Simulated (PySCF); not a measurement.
System: CHBrClF.

Input file:

```
{"job": {"kind": "nmr", "xc": "KT2", "basis": "pcSseg-1", "pop": false}, "charge": 0, "multiplicity": 1}
F     -0.238726     1.151353    -0.756041
C     -0.057135     0.110959     0.061796
Cl    -1.268449    -1.140343    -0.284464
Br     1.754679    -0.557204    -0.189122
H     -0.155881     0.446644     1.099090
```

Run with:

```sh
OMP_NUM_THREADS=1 python ens_run.py task.json out
```

Geometry: GFN2-xTB.

The calculation used KT2/pcSseg-1, SCF density, gas phase, non-relativistic (PySCF).

What can the converged electron density and electron localisation function tell about the bonding?

Answer. C–F (1.34 Å): ρ is about 2.3 e/Å³ halfway; the ELF peaks at about 0.80 between the atoms (a shared but strongly polarised pair).
C–Cl (1.78 Å): the density is about 1.4 e/Å³ at the midpoint; the ELF peaks at about 0.90 between the atoms; a shared electron pair.

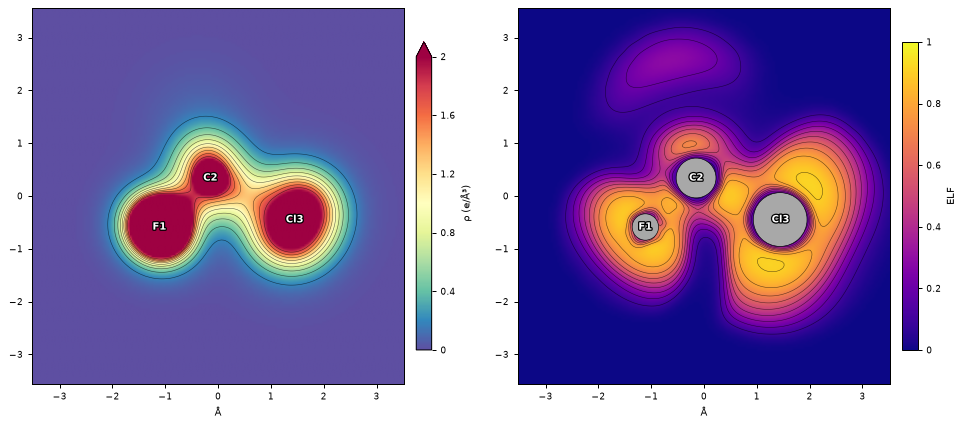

Computed electron density and electron localisation function on the plane of atoms F1, C2 and Cl3, in this order. Grey discs cover the atomic cores in the ELF map. 

Cost: the KT2/pcSseg-1 NMR shielding run behind this (5 atoms in its input) took 14 s on one thread of Arm Neoverse N1, with a peak memory of 0.45 GiB. The host was shared with other jobs, which can slow a run.
